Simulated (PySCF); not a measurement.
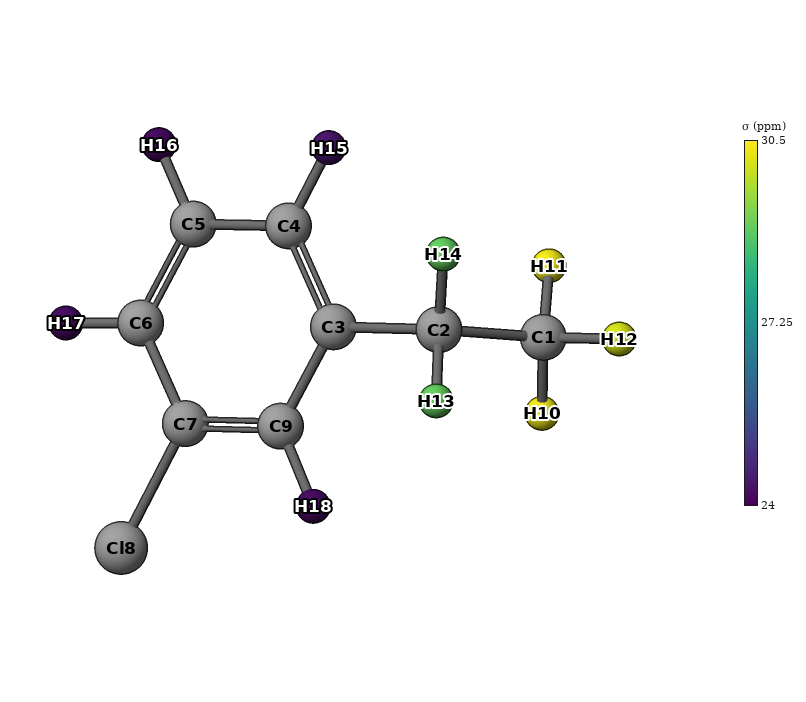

Atoms are coloured by their isotropic NMR shieldings (H only, the others grey). The geometry was computed by an optimisation with PBE0-D3(BJ)/def2-SVP. No frequency run is at hand to confirm it as a minimum. Level of theory: GIAO B3LYP/pcSseg-1 NMR shielding, non-relativistic, gas phase (PySCF 2.14.0).

Give the isotropic NMR shieldings of the H atoms atom by atom.

| atom | σ (ppm) |
| --- | --- |
| H10 | 30.30 |
| H11 | 30.33 |
| H12 | 30.05 |
| H13 | 28.96 |
| H14 | 28.95 |
| H15 | 24.41 |
| H16 | 24.19 |
| H17 | 24.25 |
| H18 | 24.24 |

Timing: the B3LYP/pcSseg-1 NMR shielding run behind this (18 atoms in its input) needed 30 s of wall time on one thread (processor not recorded).
